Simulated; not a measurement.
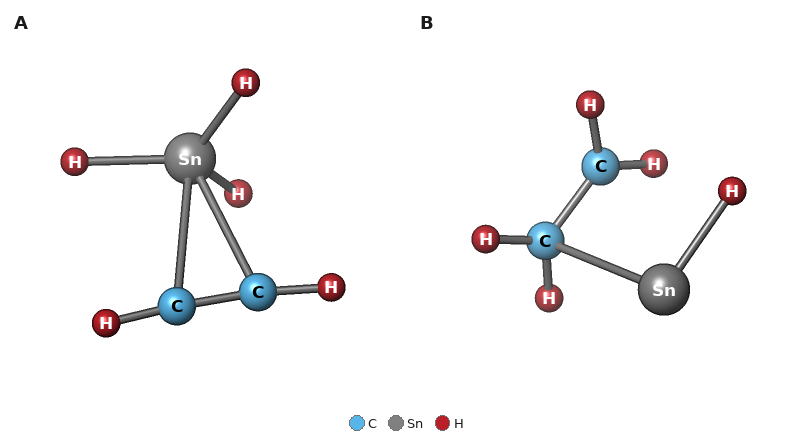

2 stationary structures of one formula. The species has charge +1 and is a spin singlet. Geometries: PBE0-D4/def2-TZVP. Electronic energies: PBE0-D4/def2-TZVP, without zero-point energy. No frequency run is at hand to confirm each as a minimum. Each is one conformer, not always the lowest.

Rank them by energy, lowest first.

B is lowest (Cs); A lies 53.3 kcal/mol above it.

Give E(B) − E(A) in kcal/mol at these levels too: B3LYP-D4/def2-TZVPP; PBE-D4/def2-TZVPP; ωB97M-V/def2-TZVPP; PBE0-D4/def2-TZVPP; PBE0-D4/def2-TZVP; r2SCAN-D4/def2-TZVPP; RHF-CCSD(T) (frozen core)/def2-TZVPP.

| level | E(B) − E(A) (kcal/mol) |
| --- | --- |
| B3LYP-D4/def2-TZVPP | −53.9 |
| PBE-D4/def2-TZVPP | −54.3 |
| ωB97M-V/def2-TZVPP | −48.1 |
| PBE0-D4/def2-TZVPP | −53.4 |
| PBE0-D4/def2-TZVP | −53.3 |
| r2SCAN-D4/def2-TZVPP | −50.5 |
| RHF-CCSD(T) (frozen core)/def2-TZVPP | −47.0 |

Run times: 14 timed runs behind this (inputs of 8 atoms) took 2.1 to 67 s of wall time each (median 4 s), on 2 threads of Arm Neoverse V1. The hosts were shared with other jobs. The program was a development build.
